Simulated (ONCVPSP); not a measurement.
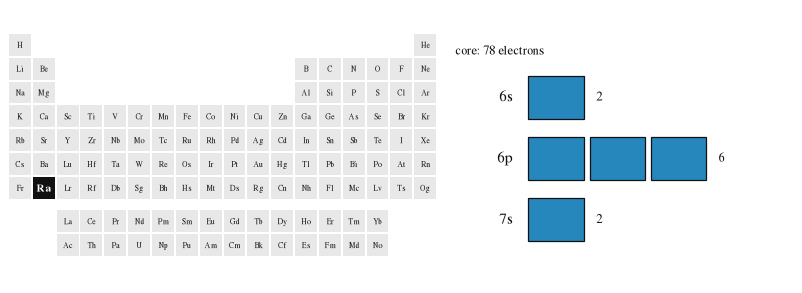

Left, the place of radium in the periodic table; right, the valence shells of the reference configuration: a box for each of the 2l + 1 orbitals, shaded by the share of the shell that is filled, with the electron count at the right.

Pseudopotential generation for Ra

System: radium (Ra, Z = 88), core [Xe] 4f14 5d10, reference valence 6s2 6p6 7s2, valence charge 10.
Method: ONCV potential, PBE, fully relativistic, made with ONCVPSP 4.0.1.

## Input file
```
# ATOM AND REFERENCE CONFIGURATION
# atsym  z   nc   nv     iexc    psfile
  Ra 88.00   13    3        4      upf
#
#   n    l    f
    1    0    2.00
    2    0    2.00
    2    1    6.00
    3    0    2.00
    3    1    6.00
    3    2   10.00
    4    0    2.00
    4    1    6.00
    4    2   10.00
    4    3   14.00
    5    0    2.00
    5    1    6.00
    5    2   10.00
    6    0    2.00
    6    1    6.00
    7    0    2.00
#
# PSEUDOPOTENTIAL AND OPTIMIZATION
# lmax
    2
#
#   l,   rc,      ep,       ncon, nbas, qcut
    0    2.40    0.00    4    8    6.10
    1    2.20    0.00    4    9    3.40
    2    2.00    0.32    3    7    4.50
#
# LOCAL POTENTIAL
# lloc, lpopt,  rc(5),   dvloc0
    2    5    2.00    0.00
#
# VANDERBILT-KLEINMAN-BYLANDER PROJECTORs
# l, nproj, debl
    0    2    3.20
    1    2    3.50
    2    0    2.20
#
# MODEL CORE CHARGE
# icmod, fcfact, rcfact
    3    2.25    1.15
#
# LOG DERIVATIVE ANALYSIS
# epsh1, epsh2, depsh
   -3.00    5.00    0.02
#
# OUTPUT GRID
# rlmax, drl
    6.00    0.01
#
# TEST CONFIGURATIONS
# ncnf
    4
# nvcnf
#   n    l    f
    3
    6    0    2.00
    6    1    6.00
    7    0    1.00
#
    3
    6    0    2.00
    6    1    6.00
    7    0    0.00
#
    3
    6    0    2.00
    6    1    6.00
    7    0    1.50
#
    4
    6    0    2.00
    6    1    6.00
    7    0    0.00
    7    1    2.00
#
```

Hardware: 1 CPU thread, shared host.

Launched with:
```bash
oncvpspr.x < Ra.dat > Ra.out
```

## Output (extracts)
```
ONCVPSP  (Optimized Norm-Conservinng Vanderbilt PSeudopotential)
relativistic version 4.0.1

#   n    l    f        energy (Ha)
    1    0    2.00    -3.8227810D+03
    2    0    2.00    -7.0177640D+02
    2    1    6.00    -5.6247958D+02    -6.7554558D+02
    3    0    2.00    -1.7403305D+02
    3    1    6.00    -1.3642621D+02    -1.6216494D+02
    3    2   10.00    -1.1206057D+02    -1.1739483D+02
    4    0    2.00    -4.2685345D+01
    4    1    6.00    -3.0868660D+01    -3.7420819D+01
    4    2   10.00    -2.1198575D+01    -2.2414943D+01
    4    3   14.00    -9.8317748D+00    -1.0134185D+01
    5    0    2.00    -8.8677837D+00
    5    1    6.00    -5.4768710D+00    -6.9132946D+00
    5    2   10.00    -2.4451580D+00    -2.6489457D+00
    6    0    2.00    -1.2765540D+00
    6    1    6.00    -5.5456714D-01    -7.6121201D-01
    7    0    2.00    -1.2057942D-01

Reference configufation results
  iterations    23
  all-electron total energy (Ha)   -2.50502738D+04

Begin loop to  construct optimized pseudo wave functions
and semi-local pseudopoentials for all angular momenta

Calculating optimized projector #   1

 for l=   0

    Fraction of norm inside rc  0.903332
    Optimizing pswf for qcut=   6.10 a_B^-1,  ecut=  18.64 Ha
    Residual kinetic energy error=  3.13D-08 Ha
 ERROR pspot:  first pseudo wave function has node,          program will stop
 ERROR pspot: try changing psp parameters for this l
```

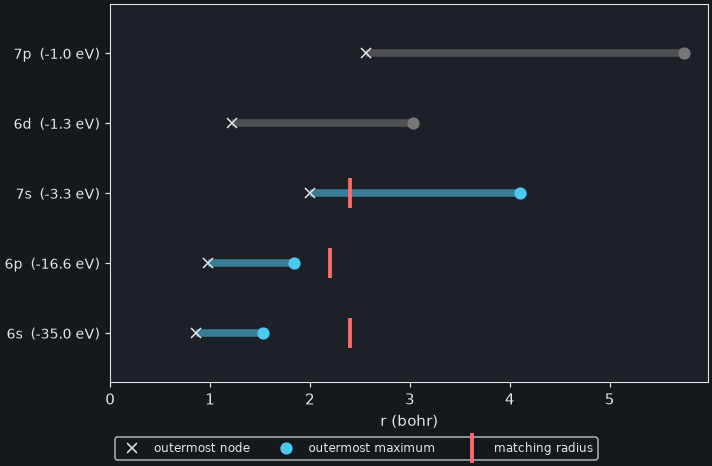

Outer shells of the all-electron reference atom: each bar runs from the outermost node (or the nucleus) to the outermost maximum of u(r); the tick is the radius chosen for the pseudo-wave. Shells without a tick have no pseudo-wave of their own. Levels, nodes and maxima are from ld1.x, scalar-relativistic.

- Radii against the shells: 6s: 2.40 bohr, outside the maximum; 6p: 2.20 bohr, outside the maximum; 7s: 2.40 bohr, between node and maximum.

## What the run reported

- outcome: ended with an error

## What went wrong

The generator stopped with the message “ERROR pspot: first pseudo wave function has node, program will stop”. In words: the optimised pseudo-wave of the first projector has a node, so the radial equation cannot be inverted for a potential. It was at work on the s channel when it stopped.

Time and hardware: the ONCVPSP run behind this lasted 0.3 s of wall time on one thread (processor not recorded).
